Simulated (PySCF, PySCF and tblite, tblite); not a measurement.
# C3H7Cl: conformers and averaged spectra, part 2 of 4

PySCF and tblite. Atoms count from 0. The steps go on from the part before.

## 9. Boltzmann average: properties at PBE0/pcSseg-1

Job settings and geometry (Å):

```
{"job": {"study": "conf", "smiles": "CCCCl", "search": {"seed": 1035, "n_embed": 90, "ff_keep": 14, "window": 4.0, "nmax": 5, "temps": [150, 200, 250, 298.15, 400], "t_ref": 298.15, "order": 0.002, "geom": true}, "level": {"nmr": {"xc": "PBE0", "basis": "pcSseg-1"}, "sp": {"xc": "PBE0", "basis": "def2-TZVP"}}, "kind": "conf"}, "charge": 0, "multiplicity": 1}
C      1.247041     0.322459     0.193425
C      0.102856    -0.451986    -0.438152
C     -1.273322     0.037654    -0.037798
Cl    -1.574726    -0.154746     1.720290
H      1.197934     0.262422     1.290667
H      2.220926    -0.075678    -0.126988
H      1.210518     1.387631    -0.086030
H      0.182602    -1.522969    -0.188915
H      0.159578    -0.385204    -1.539136
H     -2.065197    -0.523727    -0.551808
H     -1.402784     1.106818    -0.261520
```

Standard output:

```text
conformer  sym    E(xTB)   E(DFT)   G(298.15 K)  weight  dipole/D
    1     C1      0.076    0.000    0.000   0.7098    2.052
    2     Cs      0.000    0.179    0.530   0.2902    2.140

mean shielding (ppm) by class
class atoms           150 K      200 K      250 K   298.15 K      400 K
  0 C  0            171.584    171.557    171.539    171.526    171.511
  1 C  1            155.571    155.516     155.48    155.456    155.424
  2 C  2            132.279    132.324    132.354    132.375    132.401
  3 Cl 3             870.11    869.384    868.909    868.591    868.171
  4 H  4,5,6         30.218     30.222     30.225     30.226     30.229
  5 H  7,8           29.745     29.744     29.743     29.743     29.742
  6 H  9,10          27.927     27.934     27.939     27.942     27.946
```

Run time: 23 s. Hardware: 1 thread of Arm Neoverse V2, shared host. This counts the runs that the step sums up.

The search (ETKDG and KDG, MMFF94s, GFN2-xTB) embedded 90 structures, kept 2 distinct ones after the force field and 2 after xTB; 2 were carried on (window 4.0 kcal/mol at the search's own energies). Energies: PBE0/def2-TZVP with D3(BJ).

The conformers at 298 K:

| no. | group | mirror pair | ΔE xTB | ΔE DFT | ΔG | weight (%) | μ (D) | C0–C1–C2–Cl3 (°) | A, B, C (GHz) |
| --- | --- | --- | --- | --- | --- | --- | --- | --- | --- |
| 1 | C1 | yes | 0.08 | 0.00 | 0.00 | 71.0 | 2.05 | -63 | 11.82, 3.34, 2.86 |
| 2 | Cs | no | 0.00 | 0.18 | 0.53 | 29.0 | 2.14 | 180 | 25.99, 2.38, 2.27 |

Energies in kcal/mol. ΔG holds xTB vibrations and rotation, symmetry numbers and mirror pairs.

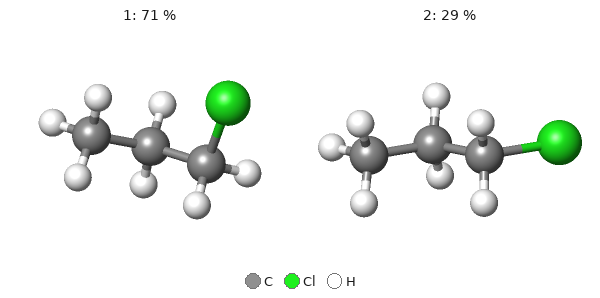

Conformers, most populated first.

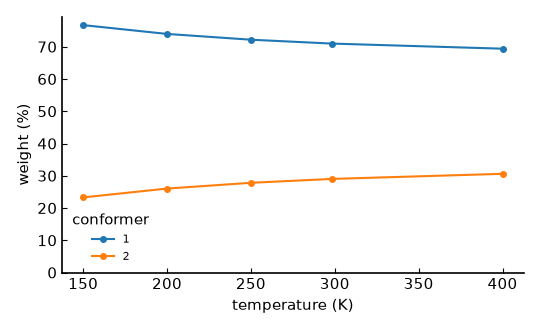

Weights against temperature.

Other ways of weighting, at the same temperature:

| scheme | 1 | 2 | mean μ (D) |
| --- | --- | --- | --- |
| DFT free energy | 71 | 29 | 2.08 |
| DFT energy, symmetry counted | 73 | 27 | 2.08 |
| DFT energy alone | 57 | 43 | 2.09 |
| xTB energy, symmetry counted | 64 | 36 | 2.08 |
| xTB free energy | 61 | 39 | 2.09 |
| lowest conformer only | 100 | 0 | 2.05 |
| equal weights | 50 | 50 | 2.10 |
| conformers found from three starts alone | 100 | 0 | 2.05 |

Shifts against references run at the same level (¹³C TMS 184.4, ³⁵Cl HCl 943, ¹H TMS 31.27 ppm of shielding), by class of atoms, at 298 K:

| atoms | environment | no. 1 | no. 2 | average |
| --- | --- | --- | --- | --- |
| C2 | sp3 CH2 bonded to Cl | 52.5 | 50.8 | 52.0 |
| C1 | sp3 CH2 | 28.4 | 30.4 | 29.0 |
| C0 | methyl carbon | 12.6 | 13.6 | 12.9 |
| H9, H10 | hydrogen on an sp3 CH2 bonded to Cl | 3.40 | 3.14 | 3.32 |
| H7, H8 | hydrogen on an sp3 CH2 | 1.51 | 1.56 | 1.52 |
| H4, H5, H6 | hydrogen on a methyl carbon | 1.08 | 0.94 | 1.04 |
| Cl3 | chlorine bonded to C | 67 | 94 | 75 |

Effective distances for nuclear Overhauser effects, ⟨r⁻⁶⟩^(−1/6) over all pairs of two classes (Å): H7···H9 2.60; H4···H7 2.63; H4···H9 3.14.

## 10. Shieldings, conformer 1: PBE0/pcSseg-1 in cyclohexane

Job settings and geometry (Å):

```
{"job": {"xc": "PBE0", "basis": "pcSseg-1", "solvent": "cyclohexane", "kind": "nmr", "pop": false}, "charge": 0, "multiplicity": 1}
C      1.247041     0.322459     0.193425
C      0.102856    -0.451986    -0.438152
C     -1.273322     0.037654    -0.037798
Cl    -1.574726    -0.154746     1.720290
H      1.197934     0.262422     1.290667
H      2.220926    -0.075678    -0.126988
H      1.210518     1.387631    -0.086030
H      0.182602    -1.522969    -0.188915
H      0.159578    -0.385204    -1.539136
H     -2.065197    -0.523727    -0.551808
H     -1.402784     1.106818    -0.261520
```

Standard output:

```text
coarse grid: 9224 points
cycle   1  E = -578.3573872022  dE =  1.459e-01  |g| = 2.965e-01  |ddm| = 2.676e+00
cycle   2  E = -578.3575000231  dE = -1.128e-04  |g| = 3.130e-01  |ddm| = 5.546e-01
cycle   3  E = -578.3818019467  dE = -2.430e-02  |g| = 2.741e-02  |ddm| = 2.617e-01
cycle   4  E = -578.3819546553  dE = -1.527e-04  |g| = 1.162e-02  |ddm| = 3.366e-02
cycle   5  E = -578.3819832426  dE = -2.859e-05  |g| = 2.808e-03  |ddm| = 1.087e-02
cycle   6  E = -578.3819848877  dE = -1.645e-06  |g| = 1.201e-03  |ddm| = 3.306e-03
final grid: 82976 points
cycle   7  E = -578.4050376572  dE = -2.075e-05  |g| = 7.767e-03  |ddm| = 1.755e-02
cycle   8  E = -578.4050295598  dE =  8.097e-06  |g| = 9.487e-03  |ddm| = 1.309e-02
cycle   9  E = -578.4050526949  dE = -2.314e-05  |g| = 7.432e-04  |ddm| = 7.609e-03
cycle  10  E = -578.4050527905  dE = -9.554e-08  |g| = 1.806e-04  |ddm| = 8.192e-04
cycle  11  E = -578.4050527983  dE = -7.788e-09  |g| = 3.793e-05  |ddm| = 1.636e-04
cycle  12  E = -578.4050527986  dE = -3.279e-10  |g| = 8.496e-06  |ddm| = 3.742e-05
converged SCF energy = -578.4050527986

GIAO shielding tensors (ppm)
atom      isotropic    diamagn.    paramagn.     s11        s22        s33       span
  0 C      172.066     246.897     -74.831    158.144    172.411    185.643     27.499
  1 C      156.168     246.408     -90.240    147.703    151.263    169.539     21.836
  2 C      131.311     246.475    -115.164     99.818    134.463    159.651     59.833
  3 Cl     886.152    1146.593    -260.441    713.315    857.255   1087.885    374.570
  4 H       29.717      29.084       0.633     24.532     30.469     34.151      9.620
  5 H       30.205      28.552       1.654     25.685     27.394     37.537     11.851
  6 H       30.633      29.388       1.245     26.671     28.063     37.164     10.492
  7 H       29.748      29.741       0.007     25.336     28.581     35.327      9.991
  8 H       29.650      29.831      -0.181     24.497     27.980     36.475     11.978
  9 H       27.544      28.547      -1.003     21.270     27.244     34.117     12.847
 10 H       27.956      29.094      -1.137     22.440     27.198     34.231     11.791
```

Wall time 5.2 s (1 thread of Arm Neoverse V2, shared host); peak memory 0.56 GiB.

Key values: HOMO -8.35 eV, LUMO 1.05 eV; dipole 2.41 D.

## 11. Single-point energy, conformer 1: PBE0/def2-TZVP in cyclohexane

The job, as its differences from that of step 10:

```diff
@@ -1,2 +1,2 @@
-{"job": {"xc": "PBE0", "basis": "pcSseg-1", "solvent": "cyclohexane", "kind": "nmr", "pop": false}, "charge": 0, "multiplicity": 1}
+{"job": {"xc": "PBE0", "basis": "def2-TZVP", "solvent": "cyclohexane", "kind": "sp"}, "charge": 0, "multiplicity": 1}
 C      1.247041     0.322459     0.193425
```

Standard output:

```text
coarse grid: 9224 points
cycle   1  E = -578.4776379405  dE =  1.356e-01  |g| = 3.117e-01  |ddm| = 2.183e+00
cycle   2  E = -578.4769730074  dE =  6.649e-04  |g| = 3.296e-01  |ddm| = 5.694e-01
cycle   3  E = -578.5037541282  dE = -2.678e-02  |g| = 2.916e-02  |ddm| = 2.699e-01
cycle   4  E = -578.5039193456  dE = -1.652e-04  |g| = 1.333e-02  |ddm| = 3.622e-02
cycle   5  E = -578.5039574035  dE = -3.806e-05  |g| = 2.517e-03  |ddm| = 1.175e-02
cycle   6  E = -578.5039584308  dE = -1.027e-06  |g| = 1.351e-03  |ddm| = 2.478e-03
final grid: 82976 points
cycle   7  E = -578.4967441239  dE = -4.144e-05  |g| = 7.843e-03  |ddm| = 3.989e-02
cycle   8  E = -578.4967353841  dE =  8.740e-06  |g| = 9.657e-03  |ddm| = 1.176e-02
cycle   9  E = -578.4967588948  dE = -2.351e-05  |g| = 9.062e-04  |ddm| = 6.901e-03
cycle  10  E = -578.4967590520  dE = -1.572e-07  |g| = 1.916e-04  |ddm| = 8.387e-04
cycle  11  E = -578.4967590600  dE = -7.940e-09  |g| = 6.371e-05  |ddm| = 1.728e-04
cycle  12  E = -578.4967590609  dE = -9.464e-10  |g| = 9.526e-06  |ddm| = 5.224e-05
converged SCF energy = -578.4967590609
```

Run time: 4.9 s. Hardware: 1 thread of Arm Neoverse V2, shared host; peak memory 0.74 GiB.

This run: HOMO -8.30 eV, LUMO 0.99 eV; dipole 2.32 D.

## 12. Shieldings, conformer 2: PBE0/pcSseg-1 in cyclohexane

Job settings and geometry (Å):

```
{"job": {"xc": "PBE0", "basis": "pcSseg-1", "solvent": "cyclohexane", "kind": "nmr", "pop": false}, "charge": 0, "multiplicity": 1}
C     -1.268559     0.356040    -0.255260
C     -0.064139    -0.056502     0.577364
C      1.169504    -0.265037    -0.275365
Cl     2.584938    -0.740812     0.710099
H     -1.084989     1.301600    -0.790443
H     -1.521323    -0.408057    -1.007878
H     -2.155238     0.501696     0.379343
H     -0.276206    -0.988206     1.126958
H      0.157802     0.708360     1.339407
H      1.448179     0.654134    -0.811140
H      1.015454    -1.060548    -1.019048
```

Standard output:

```text
coarse grid: 9224 points
cycle   1  E = -578.3581509580  dE =  1.438e-01  |g| = 2.890e-01  |ddm| = 2.686e+00
cycle   2  E = -578.3592067161  dE = -1.056e-03  |g| = 2.990e-01  |ddm| = 5.318e-01
cycle   3  E = -578.3811713008  dE = -2.196e-02  |g| = 2.832e-02  |ddm| = 2.453e-01
cycle   4  E = -578.3813371852  dE = -1.659e-04  |g| = 1.250e-02  |ddm| = 3.724e-02
cycle   5  E = -578.3813704147  dE = -3.323e-05  |g| = 2.160e-03  |ddm| = 1.157e-02
cycle   6  E = -578.3813712191  dE = -8.045e-07  |g| = 1.295e-03  |ddm| = 3.120e-03
final grid: 82976 points
cycle   7  E = -578.4047732999  dE = -1.997e-05  |g| = 7.892e-03  |ddm| = 1.798e-02
cycle   8  E = -578.4047651650  dE =  8.135e-06  |g| = 9.569e-03  |ddm| = 1.357e-02
cycle   9  E = -578.4047888233  dE = -2.366e-05  |g| = 8.126e-04  |ddm| = 7.919e-03
cycle  10  E = -578.4047889415  dE = -1.183e-07  |g| = 1.664e-04  |ddm| = 9.246e-04
cycle  11  E = -578.4047889479  dE = -6.356e-09  |g| = 4.192e-05  |ddm| = 1.439e-04
cycle  12  E = -578.4047889483  dE = -4.068e-10  |g| = 8.982e-06  |ddm| = 4.219e-05
converged SCF energy = -578.4047889483

GIAO shielding tensors (ppm)
atom      isotropic    diamagn.    paramagn.     s11        s22        s33       span
  0 C      171.198     246.779     -75.581    161.973    164.473    187.149     25.176
  1 C      154.090     246.757     -92.667    134.879    153.919    173.472     38.593
  2 C      133.202     246.222    -113.021    100.205    131.447    167.953     67.748
  3 Cl     859.533    1145.601    -286.068    685.522    799.782   1093.295    407.773
  4 H       30.439      29.458       0.981     26.198     28.509     36.610     10.413
  5 H       30.442      29.459       0.984     26.202     28.509     36.617     10.415
  6 H       30.002      28.467       1.535     25.520     27.238     37.248     11.728
  7 H       29.683      29.937      -0.254     24.927     30.052     34.069      9.142
  8 H       29.691      29.941      -0.250     24.922     30.085     34.066      9.144
  9 H       28.018      29.100      -1.082     22.145     28.566     33.342     11.197
 10 H       28.013      29.090      -1.077     22.154     28.549     33.337     11.183
```

Run time: 5.5 s. Hardware: 1 thread of Arm Neoverse V2, shared host; peak memory 0.57 GiB.

Key values: HOMO -8.39 eV, LUMO 0.89 eV; dipole 2.50 D.

## 13. Single-point energy, conformer 2: PBE0/def2-TZVP in cyclohexane

The job, as its differences from that of step 12:

```diff
@@ -1,2 +1,2 @@
-{"job": {"xc": "PBE0", "basis": "pcSseg-1", "solvent": "cyclohexane", "kind": "nmr", "pop": false}, "charge": 0, "multiplicity": 1}
+{"job": {"xc": "PBE0", "basis": "def2-TZVP", "solvent": "cyclohexane", "kind": "sp"}, "charge": 0, "multiplicity": 1}
 C     -1.268559     0.356040    -0.255260
```

Standard output:

```text
coarse grid: 9224 points
cycle   1  E = -578.4790051504  dE =  1.330e-01  |g| = 3.030e-01  |ddm| = 2.174e+00
cycle   2  E = -578.4798075049  dE = -8.024e-04  |g| = 3.118e-01  |ddm| = 5.688e-01
cycle   3  E = -578.5034941229  dE = -2.369e-02  |g| = 3.050e-02  |ddm| = 2.480e-01
cycle   4  E = -578.5036738329  dE = -1.797e-04  |g| = 1.530e-02  |ddm| = 4.445e-02
cycle   5  E = -578.5037243648  dE = -5.053e-05  |g| = 2.015e-03  |ddm| = 1.443e-02
cycle   6  E = -578.5037248873  dE = -5.226e-07  |g| = 1.296e-03  |ddm| = 2.141e-03
final grid: 82976 points
cycle   7  E = -578.4968285182  dE = -3.839e-05  |g| = 7.809e-03  |ddm| = 3.770e-02
cycle   8  E = -578.4968205246  dE =  7.994e-06  |g| = 9.446e-03  |ddm| = 1.141e-02
cycle   9  E = -578.4968431321  dE = -2.261e-05  |g| = 9.637e-04  |ddm| = 6.485e-03
cycle  10  E = -578.4968433157  dE = -1.837e-07  |g| = 1.779e-04  |ddm| = 1.022e-03
cycle  11  E = -578.4968433222  dE = -6.521e-09  |g| = 6.216e-05  |ddm| = 1.539e-04
cycle  12  E = -578.4968433231  dE = -8.847e-10  |g| = 1.160e-05  |ddm| = 5.320e-05
converged SCF energy = -578.4968433231
```

Wall time 5.2 s (1 thread of Arm Neoverse V2, shared host); peak memory 0.73 GiB.

In short: HOMO -8.33 eV, LUMO 0.79 eV; dipole 2.39 D.

## 14. The ensemble: properties at PBE0/pcSseg-1 in cyclohexane

Job settings and geometry (Å):

```
{"job": {"study": "conf", "smiles": "CCCCl", "search": {"seed": 1035, "n_embed": 90, "ff_keep": 14, "window": 4.0, "nmax": 5, "temps": [150, 200, 250, 298.15, 400], "t_ref": 298.15, "order": 0.002, "geom": true}, "level": {"nmr": {"xc": "PBE0", "basis": "pcSseg-1", "solvent": "cyclohexane"}, "sp": {"xc": "PBE0", "basis": "def2-TZVP", "solvent": "cyclohexane"}}, "kind": "conf"}, "charge": 0, "multiplicity": 1}
C      1.247041     0.322459     0.193425
C      0.102856    -0.451986    -0.438152
C     -1.273322     0.037654    -0.037798
Cl    -1.574726    -0.154746     1.720290
H      1.197934     0.262422     1.290667
H      2.220926    -0.075678    -0.126988
H      1.210518     1.387631    -0.086030
H      0.182602    -1.522969    -0.188915
H      0.159578    -0.385204    -1.539136
H     -2.065197    -0.523727    -0.551808
H     -1.402784     1.106818    -0.261520
```

Standard output:

```text
conformer  sym    E(xTB)   E(DFT)   G(298.15 K)  weight  dipole/D
    1     C1      0.076    0.000    0.000   0.6877    2.322
    2     Cs      0.000    0.117    0.468   0.3123    2.395

mean shielding (ppm) by class
class atoms           150 K      200 K      250 K   298.15 K      400 K
  0 C  0             171.83    171.813    171.802    171.795    171.786
  1 C  1            155.602    155.562    155.536    155.519    155.497
  2 C  2            131.826    131.862    131.886    131.902    131.922
  3 Cl 3            878.904    878.392     878.06     877.84    877.557
  4 H  4,5,6         30.215     30.217     30.218     30.219      30.22
  5 H  7,8           29.696     29.696     29.695     29.695     29.695
  6 H  9,10          27.822     27.827     27.831     27.833     27.836
```

Wall time 21 s (1 thread of Arm Neoverse V2, shared host). This counts the runs that the step sums up.

Against the first level, at 298 K (shieldings, ppm; largest changes first):

| atoms | PBE0/pcSseg-1 | PBE0/pcSseg-1 in cyclohexane | change |
| --- | --- | --- | --- |
| Cl3 | 869 | 878 | +9 |
| C2 | 132.4 | 131.9 | -0.5 |
| C0 | 171.5 | 171.8 | +0.3 |
| H9, H10 | 27.94 | 27.83 | -0.11 |
| C1 | 155.5 | 155.5 | +0.1 |
| H7, H8 | 29.74 | 29.70 | -0.05 |
| H4, H5, H6 | 30.23 | 30.22 | -0.01 |

Weights: from PBE0/def2-TZVP energies 1: 71 %, 2: 29 %; from PBE0/def2-TZVP in cyclohexane energies 1: 69 %, 2: 31 % (with a dispersion term where the level has one and the same thermal terms, so they don't follow from the SCF energies alone). Times: 23 s and 21 s.

## 15. Shieldings, conformer 1: PBE0/pcSseg-1 in chloroform

Job settings and geometry (Å):

```
{"job": {"xc": "PBE0", "basis": "pcSseg-1", "solvent": "chloroform", "kind": "nmr", "pop": false}, "charge": 0, "multiplicity": 1}
C      1.247041     0.322459     0.193425
C      0.102856    -0.451986    -0.438152
C     -1.273322     0.037654    -0.037798
Cl    -1.574726    -0.154746     1.720290
H      1.197934     0.262422     1.290667
H      2.220926    -0.075678    -0.126988
H      1.210518     1.387631    -0.086030
H      0.182602    -1.522969    -0.188915
H      0.159578    -0.385204    -1.539136
H     -2.065197    -0.523727    -0.551808
H     -1.402784     1.106818    -0.261520
```

Standard output:

```text
coarse grid: 9224 points
cycle   1  E = -578.3594459210  dE =  1.439e-01  |g| = 2.939e-01  |ddm| = 2.676e+00
cycle   2  E = -578.3599197872  dE = -4.739e-04  |g| = 3.067e-01  |ddm| = 5.327e-01
cycle   3  E = -578.3831796751  dE = -2.326e-02  |g| = 2.651e-02  |ddm| = 2.497e-01
cycle   4  E = -578.3833244245  dE = -1.447e-04  |g| = 1.094e-02  |ddm| = 3.242e-02
cycle   5  E = -578.3833493730  dE = -2.495e-05  |g| = 2.453e-03  |ddm| = 1.038e-02
cycle   6  E = -578.3833505743  dE = -1.201e-06  |g| = 1.105e-03  |ddm| = 2.810e-03
final grid: 82976 points
cycle   7  E = -578.4063989632  dE = -2.119e-05  |g| = 7.634e-03  |ddm| = 1.750e-02
cycle   8  E = -578.4063919220  dE =  7.041e-06  |g| = 9.150e-03  |ddm| = 1.264e-02
cycle   9  E = -578.4064134530  dE = -2.153e-05  |g| = 7.094e-04  |ddm| = 7.222e-03
cycle  10  E = -578.4064135373  dE = -8.427e-08  |g| = 1.683e-04  |ddm| = 7.566e-04
cycle  11  E = -578.4064135440  dE = -6.681e-09  |g| = 3.726e-05  |ddm| = 1.527e-04
cycle  12  E = -578.4064135443  dE = -3.208e-10  |g| = 8.415e-06  |ddm| = 3.522e-05
converged SCF energy = -578.4064135443

GIAO shielding tensors (ppm)
atom      isotropic    diamagn.    paramagn.     s11        s22        s33       span
  0 C      172.274     247.042     -74.768    158.422    172.510    185.891     27.469
  1 C      156.256     246.330     -90.074    147.693    151.423    169.653     21.961
  2 C      130.807     246.617    -115.810     98.436    133.787    160.198     61.762
  3 Cl     893.851    1146.722    -252.872    724.329    866.631   1090.592    366.263
  4 H       29.802      29.186       0.616     24.628     30.570     34.209      9.581
  5 H       30.178      28.539       1.639     25.650     27.353     37.531     11.881
  6 H       30.590      29.369       1.222     26.622     28.010     37.140     10.517
  7 H       29.739      29.722       0.018     25.304     28.587     35.327     10.023
  8 H       29.565      29.715      -0.149     24.389     27.863     36.444     12.055
  9 H       27.447      28.468      -1.021     21.160     27.131     34.050     12.889
 10 H       27.857      29.005      -1.148     22.324     27.086     34.162     11.838
```

Run time: 5.6 s. Hardware: 1 thread of Arm Neoverse V2, shared host; peak memory 0.57 GiB.

This run: HOMO -8.40 eV, LUMO 1.08 eV; dipole 2.63 D.

[end of part 2 of 4]
